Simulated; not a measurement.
# MgH (SMILES [MgH]) at UCCSDT(Q)/6-31G

What is the electronic atomisation energy of MgH at UCCSDT(Q)/6-31G? 

The results are computed with an electronic-structure code.

48 further runs of the same task are left out: 48 set aside as unsound or not needed.

## 1. The molecule

MgH has 2 atoms, charge 0, and is taken as a doublet. SMILES: `[MgH]`. The shape is that of a PBE0-D4/def2-TZVP optimisation.

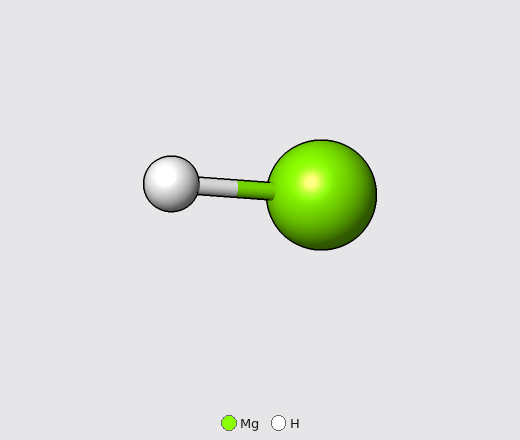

Viewed from a chosen angle; magnesium green, hydrogen white.

## 2. A single-point energy at UCCSDT(Q)/6-31G

Contents of in.yaml:

```yaml
crystal:
  periodic: [false, false, false]
  atoms:
    - {symbol: Mg, position_ang: [-0.742670, 0.243830, -0.385720]}
    - {symbol: H, position_ang: [0.742670, -0.243830, 0.385720]}
basis:
  gaussian: {orbitals: 6-31G}
magnetization: {spin_polarized: true, initial_magnetization: 1}
correlation: {method: ccsdt_q, frozen_orbitals: {H: 0, Mg: 1}}
accuracy: high
scf: {omitted_lower_state_checks: [cluster_reference, increment]}
```

Launch:

```
dft run in.yaml --threads 1 --pin off --max-ram 3480MiB --events-out events.jsonl --progress --plain --runs-dir runs
```

What it wrote:

```text
Warning: RAYON_NUM_THREADS=1 ignored (pool sized by the plan → 1); use --threads N
[... 11 lines left out ...]
1 core orbitals not correlated: weight in the atoms' cores, before any rotation towards them, 1.000 or more for the frozen orbitals, at most 0.000 for the correlated occupied ones
[... 24 lines left out ...]
Total energy: -5446.58981550 eV, -200.1584838885 hartree
Checks for a lower state left out: cluster_reference, increment
```

Wall time 3.6 s (1 thread of Arm Neoverse V1, shared host); peak memory 0.13 GiB.

## 3. The H atom: a single-point energy at UHF/6-31G

Contents of input.yaml:

```yaml
crystal:
  periodic: [false, false, false]
  atoms:
    - {symbol: H, position_ang: [0.000000, 0.000000, 0.000000]}
basis:
  gaussian: {orbitals: 6-31G}
magnetization: {spin_polarized: true, initial_magnetization: 1}
hamiltonian: {xc: hf}
accuracy: high
```

Run the same way, it converges to -0.49823 Eh (log not shown).

## 4. The Mg atom, same level

Contents of run.yaml:

```yaml
crystal:
  periodic: [false, false, false]
  atoms:
    - {symbol: Mg, position_ang: [0.000000, 0.000000, 0.000000]}
basis:
  gaussian:
    orbitals: 6-31G
correlation:
  method: ccsdt_q
  frozen_orbitals: {Mg: 1}
accuracy: high
scf:
  omitted_lower_state_checks: [cluster_reference, increment]
```

Launch:

```
dft run run.yaml --threads 1 --pin off --max-ram 3480MiB --events-out events.jsonl --progress --plain --runs-dir runs
```

What it wrote:

```text
Warning: RAYON_NUM_THREADS=1 ignored (pool sized by the plan → 1); use --threads N
[... 11 lines left out ...]
1 core orbitals not correlated: weight in the atoms' cores, before any rotation towards them, 1.000 or more for the frozen orbitals, at most 0.000 for the correlated occupied ones
[... 19 lines left out ...]
Total energy: -5432.21903661 eV, -199.6303675050 hartree
Checks for a lower state left out: cluster_reference, increment
```

Run time: 0.42 s. Hardware: 1 thread of Arm Neoverse V1, shared host.

## 5. What came out

At UCCSDT(Q)/6-31G, 1 core orbital frozen:

| quantity | value |
| --- | --- |
| molecule: total energy | -200.15848 Eh |
| molecule: correlation energy (1 core orbital frozen) | -26.9 mEh |
| molecule: ⟨S²⟩ of the reference determinant | 0.762 |
| molecule: T1 diagnostic | 0.016 |
| H atom: total energy | -0.49823 Eh |
| H atom: ⟨S²⟩ | 0.750 |
| Mg atom: total energy | -199.63037 Eh |
| Mg atom: correlation energy (1 core orbital frozen) | -35.1 mEh |
| Mg atom: T1 diagnostic | 0.005 |
| electronic atomisation energy | 0.813 eV |

**Reading.** Taking the molecule apart into free atoms costs 0.81 eV (18.8 kcal/mol), before zero-point energy and without spin-orbit coupling. The basis has no polarisation functions, which makes bonds too weak.
